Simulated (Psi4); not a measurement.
Run report: GeH2ClF, single-point calculation

GeH2ClF, computed with MP2/def2-TZVP, RHF (Psi4 1.11).

The geometry comes from this level: PBE0-D4/def2-TZVP.

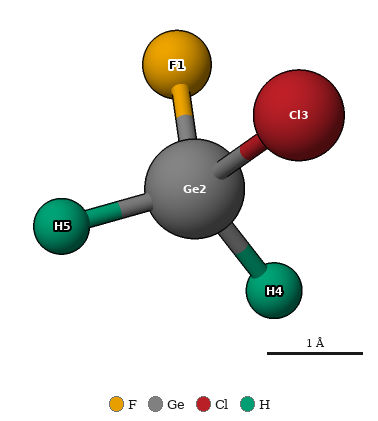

Fig. 1: The input geometry (ball-and-stick view, seen at a tilt; atoms are numbered from 1 in the order of the input). Sticks mark near contacts. Bond lengths as drawn: Cl–Ge 2.13 Å, F–Ge 1.73 Å and Ge–H 1.53 Å.

Input file (job.dat):
```
memory 1.6 GB

molecule {
  F     -0.242000    -0.508000     1.588600
  Ge     0.139900    -0.089200    -0.045500
  Cl    -1.390300     1.244900    -0.698900
  H      0.067600    -1.375500    -0.867400
  H      1.474700     0.654200    -0.018300
  symmetry c1
}

set basis def2-TZVP
set puream true
set scf_type df
set num_frozen_docc 15
set df_basis_scf cc-pvtz-jkfit

energy('mp2')
```

Hardware: 1 thread of Intel Xeon (Granite Rapids), 16 GiB of memory available, shared host.

Run as:
```bash
psi4 -n 1 job.dat job.out
```

Log:
```
Psi4 1.11 release

   => Loading Basis Set <=

    Name: DEF2-TZVP
    Role: ORBITAL
    Keyword: BASIS

         ---------------------------------------------------------
                                   SCF
                              RHF Reference
                        1 Threads,   1525 MiB Core
         ---------------------------------------------------------

  ==> Geometry <==

    Molecular point group: c1
    Full point group: C1

    Geometry (in Angstrom), charge = 0, multiplicity = 1:

       Center              X                  Y                   Z               Mass
    ------------   -----------------  -----------------  -----------------  -----------------
         F            0.076072126494    -0.712464878199     1.577167812006    18.998403162730
         GE           0.457972126494    -0.293664878199    -0.056932187994    73.921177761000
         CL          -1.072227873506     1.040435121801    -0.710332187994    34.968852682000
         H            0.385672126494    -1.579964878199    -0.878832187994     1.007825032230
         H            1.792772126494     0.449735121801    -0.029732187994     1.007825032230

  Running in c1 symmetry.

  Rotational constants: A =      0.41967  B =      0.11627  C =      0.09456 [cm^-1]
  Rotational constants: A =  12581.34521  B =   3485.68293  C =   2834.71620 [MHz]
  Nuclear repulsion =  281.182606757185397

  Charge       = 0
  Multiplicity = 1
  Electrons    = 60
  Nalpha       = 30
  Nbeta        = 30

  ==> Algorithm <==

  SCF Algorithm Type is DF.
  DIIS enabled.
  MOM disabled.
  Fractional occupation disabled.
  Guess Type is SAD.
  Energy threshold   = 1.00e-08
  Density threshold  = 1.00e-08
  Integral threshold = 1.00e-12

  ==> Primary Basis <==

  Basis Set: DEF2-TZVP
    Blend: DEF2-TZVP
    Number of shells: 48
    Number of basis functions: 128
    Number of Cartesian functions: 145
    Spherical Harmonics?: true
    Max angular momentum: 3

   => Loading Basis Set <=

    Name: CC-PVTZ-JKFIT
    Role: JKFIT
    Keyword: DF_BASIS_SCF

  ==> Integral Setup <==

  DFHelper Memory: AOs need 0.060 GiB; user supplied 1.118 GiB.
  SCF_SUBTYPE=INCORE selected. In-core MEM_DF algorithm will be used.
  Using in-core AOs.

  ==> MemDFJK: Density-Fitted J/K Matrices <==

    J tasked:                   Yes
    K tasked:                   Yes
    wK tasked:                   No
    Memory [MiB]:              1144
    Algorithm:                 Core
    Schwarz Cutoff:           1E-12
    Mask sparsity (%):       3.1738
    Fitting Condition:        1E-10

   => Auxiliary Basis Set <=

  Basis Set: CC-PVTZ-JKFIT
    Blend: CC-PVTZ-JKFIT
    Number of shells: 133
    Number of basis functions: 467
    Number of Cartesian functions: 580
    Spherical Harmonics?: true
    Max angular momentum: 4

  Minimum eigenvalue in the overlap matrix is 7.5237205495E-03.
  Reciprocal condition number of the overlap matrix is 1.6436928531E-03.
    Using symmetric orthogonalization.

  ==> Pre-Iterations <==

  SCF Guess: Superposition of Atomic Densities via on-the-fly atomic UHF (no occupation information).

   -------------------------
    Irrep   Nso     Nmo
   -------------------------
     A        128     128
   -------------------------
    Total     128     128
   -------------------------

  ==> Iterations <==

                           Total Energy        Delta E     RMS |[F,P]|

   @DF-RHF iter SAD: -2631.39713251238118   -2.63140e+03   0.00000e+00
   @DF-RHF iter   1: -2634.48676753482414   -3.08964e+00   2.07477e-02 ADIIS/DIIS
   @DF-RHF iter   2: -2634.96571266457840   -4.78945e-01   1.78797e-02 ADIIS/DIIS
   @DF-RHF iter   3: -2635.60620731383551   -6.40495e-01   9.48735e-04 ADIIS/DIIS
   @DF-RHF iter   4: -2635.60980750715771   -3.60019e-03   2.26246e-04 ADIIS/DIIS
   @DF-RHF iter   5: -2635.61008040113575   -2.72894e-04   8.66142e-05 DIIS
   @DF-RHF iter   6: -2635.61013145129300   -5.10502e-05   1.45890e-05 DIIS
   @DF-RHF iter   7: -2635.61013581830139   -4.36701e-06   4.34344e-06 DIIS
   @DF-RHF iter   8: -2635.61013620309586   -3.84794e-07   1.28487e-06 DIIS
   @DF-RHF iter   9: -2635.61013623245890   -2.93630e-08   3.46421e-07 DIIS
   @DF-RHF iter  10: -2635.61013623417011   -1.71121e-09   6.29170e-08 DIIS
   @DF-RHF iter  11: -2635.61013623425015   -8.00355e-11   1.29917e-08 DIIS
   @DF-RHF iter  12: -2635.61013623425606   -5.91172e-12   3.97829e-09 DIIS
  Energy and wave function converged.

  ==> Post-Iterations <==

    Orbital Energies [Eh]
    ---------------------

    Doubly Occupied:

       1A   -405.305390     2A   -104.836693     3A    -52.209502
       4A    -46.298057     5A    -46.297530     6A    -46.296870
       7A    -26.272317     8A    -10.565906     9A     -8.032557
      10A     -8.031444    11A     -8.031398    12A     -7.255990
      13A     -5.233386    14A     -5.232164    15A     -5.230291
      16A     -1.721501    17A     -1.709978    18A     -1.705725
      19A     -1.703490    20A     -1.703216    21A     -1.545982
      22A     -1.100043    23A     -0.768437    24A     -0.650653
      25A     -0.646829    26A     -0.626347    27A     -0.531329
      28A     -0.520048    29A     -0.477825    30A     -0.461700

    Virtual:

      31A      0.112887    32A      0.128438    33A      0.137799
      34A      0.196318    35A      0.274192    36A      0.290490
      37A      0.318300    38A      0.343224    39A      0.343980
      40A      0.375691    41A      0.437958    42A      0.452348
      43A      0.506705    44A      0.520484    45A      0.535510
      46A      0.572213    47A      0.603966    48A      0.606117
      49A      0.681657    50A      0.694982    51A      0.737414
      52A      0.760542    53A      0.790751    54A      0.832903
      55A      0.873986    56A      0.908000    57A      1.049524
      58A      1.070418    59A      1.135536    60A      1.161375
      61A      1.162736    62A      1.186516    63A      1.233225
      64A      1.272353    65A      1.324062    66A      1.338458
      67A      1.409502    68A      1.446814    69A      1.480199
      70A      1.573545    71A      1.965084    72A      2.042518
      73A      2.091367    74A      2.129683    75A      2.132374
      76A      2.155315    77A      2.206868    78A      2.242274
      79A      2.244902    80A      2.344786    81A      2.365547
      82A      2.402598    83A      2.405522    84A      2.415701
      85A      2.433501    86A      2.525597    87A      2.547005
      88A      2.552915    89A      2.555914    90A      2.561576
      91A      2.644095    92A      2.682793    93A      2.721083
      94A      2.725736    95A      2.760873    96A      2.873562
      97A      2.996512    98A      3.001673    99A      3.081423
     100A      3.086579   101A      3.208249   102A      3.237550
     103A      3.254496   104A      3.802243   105A      3.818666
     106A      3.974620   107A      4.453684   108A      4.761338
     109A      5.065833   110A      5.333260   111A      6.201476
     112A      7.415764   113A      7.416685   114A      7.417060
     115A      7.419790   116A      7.455157   117A      7.455505
     118A      7.499586   119A      8.925052   120A      8.930516
     121A      9.171269   122A      9.171911   123A      9.490728
     124A     11.490737   125A     11.491783   126A     11.773417
     127A     25.713726   128A     58.698714

    Final Occupation by Irrep:
              A
    DOCC [    30 ]
    NA   [    30 ]
    NB   [    30 ]

  @DF-RHF Final Energy: -2635.61013623425606

   => Energetics <=

    Nuclear Repulsion Energy =            281.1826067571853969
    One-Electron Energy =               -4231.5802890491595463
    Two-Electron Energy =                1314.7875460577176909
    Total Energy =                      -2635.6101362342560606

Computation Completed

Properties will be evaluated at   0.000000,   0.000000,   0.000000 [a0]

Properties computed using the SCF density matrix

 Multipole Moments:

 ------------------------------------------------------------------------------------
     Multipole            Electronic (a.u.)      Nuclear  (a.u.)        Total (a.u.)
 ------------------------------------------------------------------------------------

 L = 1.  Multiply by 2.5417464519 to convert [e a0] to [Debye]
 Dipole X            :          2.0634542           -1.3410865            0.7223677
 Dipole Y            :         -1.6471607            1.4129620           -0.2341987
 Dipole Z            :          0.5184947           -1.1556266           -0.6371320
 Magnitude           :                                                    0.9912624

 ------------------------------------------------------------------------------------

	total time  =          1 seconds =       0.02 minutes

  //>>>>>>>>>>>>>>>>>>>>>>>>>>>>>>>>>>>//
  //               DFMP2               //
  //<<<<<<<<<<<<<<<<<<<<<<<<<<<<<<<<<<<//

   => Loading Basis Set <=

    Name: (DEF2-TZVP AUX)
    Role: RIFIT
    Keyword: DF_BASIS_MP2

	 --------------------------------------------------------
	                          DF-MP2
	      2nd-Order Density-Fitted Moller-Plesset Theory
	              RMP2 Wavefunction,   1 Threads

	 --------------------------------------------------------

   => Auxiliary Basis Set <=

  Basis Set: (DEF2-TZVP AUX)
    Blend: DEF2-TZVP-RI
    Number of shells: 102
    Number of basis functions: 378
    Number of Cartesian functions: 489
    Spherical Harmonics?: true
    Max angular momentum: 5

	 --------------------------------------------------------
	                 NBF =   128, NAUX =   378
	 --------------------------------------------------------
	   CLASS    FOCC     OCC    AOCC    AVIR     VIR    FVIR
	   PAIRS      15      30      15      98      98       0
	 --------------------------------------------------------

	-----------------------------------------------------------
	 ==================> DF-MP2 Energies <====================
	-----------------------------------------------------------
	 Reference Energy          =   -2635.6101362342560606 [Eh]
	 Singles Energy            =      -0.0000000000000000 [Eh]
	 Same-Spin Energy          =      -0.1842778748743155 [Eh]
	 Opposite-Spin Energy      =      -0.4991029530470017 [Eh]
	 Correlation Energy        =      -0.6833808279213172 [Eh]
	 Total Energy              =   -2636.2935170621772158 [Eh]
	-----------------------------------------------------------
	 ================> DF-SCS-MP2 Energies <==================
	-----------------------------------------------------------
	 SCS Same-Spin Scale       =       0.3333333333333333 [-]
	 SCS Opposite-Spin Scale   =       1.2000000000000000 [-]
	 SCS Same-Spin Energy      =      -0.0614259582914385 [Eh]
	 SCS Opposite-Spin Energy  =      -0.5989235436564020 [Eh]
	 SCS Correlation Energy    =      -0.6603495019478405 [Eh]
	 SCS Total Energy          =   -2636.2704857362036819 [Eh]
	-----------------------------------------------------------

	total time  =          0 seconds =       0.00 minutes

    Psi4 run time: 0:00:01.19
```

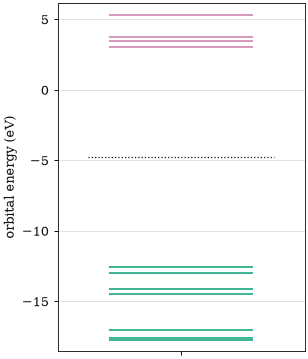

Fig. 2: Orbital energies near the frontier (SCF reference); the dotted line parts filled from empty levels, and levels within 0.02 eV of each other stand side by side. Highest filled −12.56 eV, lowest empty 3.07 eV, 15.63 eV apart.

Summary:

```csv
quantity,value
outcome,converged
total energy,−2636.293517 hartree
SCF energy,−2635.610136 hartree
MP2 energy,−2636.293517 hartree
correlation energy,−0.683381 hartree
basis functions,128
HOMO of the SCF reference,−12.56 eV
LUMO of the SCF reference,3.07 eV
wall time,1.9 s
peak memory,0.28 GiB
```
